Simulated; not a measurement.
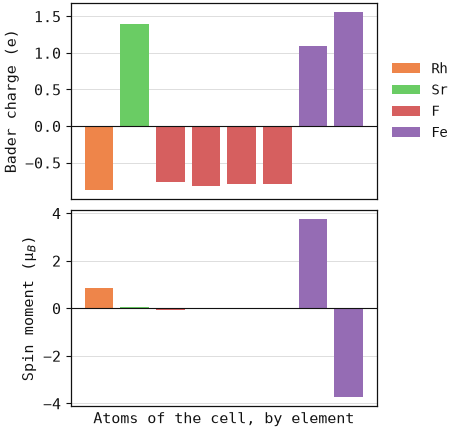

Bader charges of the atoms (positive: electrons lost), with their spin moments below.

System: SrFe2RhF4 (interface cell), 8 atoms in the cell.

```xyz
8
Lattice="4.1539 -0.0569 -0.0295 -0.0474 3.4161 0.0556 -0.0604 0.1364 8.5247" Properties=species:S:1:pos:R:3 pbc="T T T"
Fe    2.1409    2.3075    4.5587
Fe    0.0541    0.5902    2.0271
F     3.3716    2.2773    0.9965
F     1.3460    0.5400    0.4506
F     0.8646    2.2987    3.0531
F     3.0072    0.6095    3.5092
Sr    3.4826    2.6709    7.6477
Rh    1.4701    0.9355    5.9635
```

DFT with PBE, PAW plane waves, U = 5.42 eV, J = 0.47 eV on Fe d, spin-polarised, 4×5×2 k mesh, 420 eV cutoff.

Q: What are the charges by element?

A: The Bader charges are Sr +1.40 e, Fe from +1.09 to +1.55 e, F from −0.82 to −0.77 e and Rh −0.88 e. Summed over the cell, Fe gives up most (2.6 e) and F takes most (3.2 e).

Q: Are all Fe atoms alike?

A: The charges of the Fe atoms differ by up to 0.47 e, so they sit on unlike sites.

Q: Which atoms carry the moments, and how are they ordered?

A: The largest moments sit on Fe, up to 3.7 μB, 1 up and 1 down; the cell's net moment is 0.8 μB.

The atoms aren't at rest in this cell (largest force 6.3 eV/Å), so the relaxed material can differ.

Time and hardware: the run behind this (8 atoms in its input) took 2 min of wall time on one thread (processor not recorded). The program was a development build.
